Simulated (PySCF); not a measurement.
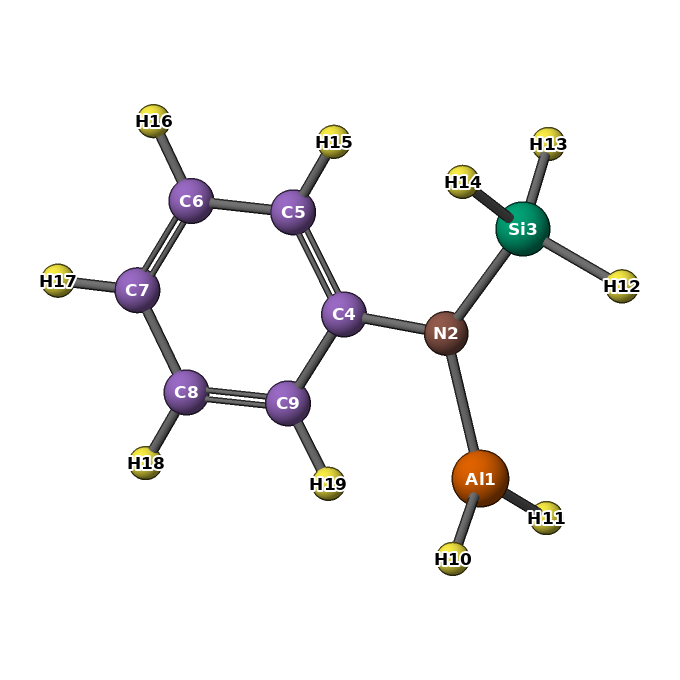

The questions are on isotropic NMR shieldings of the C atoms. Computed geometry: GFN2-xTB optimisation. No frequency run is at hand to confirm it as a minimum. Method: GIAO PBE0/pcSseg-1 NMR shielding, non-relativistic, gas phase (PySCF 2.14.0).

Question: Which C atom is the most shielded (lowest chemical shift)?

Answer: C5, C9 (67.2 ppm).

Question: Which C atom is the least shielded (highest chemical shift)?

Answer: C4 (27.7 ppm).

Question: How wide is the range of C shifts?

Answer: 39.5 ppm.

List the isotropic NMR shieldings of the C atoms.

| atom | σ (ppm) |
| --- | --- |
| C4 | 27.7 |
| C5 | 67.2 |
| C6 | 49.2 |
| C7 | 64.6 |
| C8 | 54.2 |
| C9 | 67.2 |

The geometry is semi-empirical. Around Al, Si such bond lengths and angles can be off by a tenth of an ångström or more and by several degrees, and values that hang on the shape move with them.

Time and hardware: the PBE0/pcSseg-1 NMR shielding run behind this (19 atoms in its input) took 91 s of wall time on one thread of Arm Neoverse N1, with a peak memory of 0.95 GiB. The host was shared, so the time is rough.
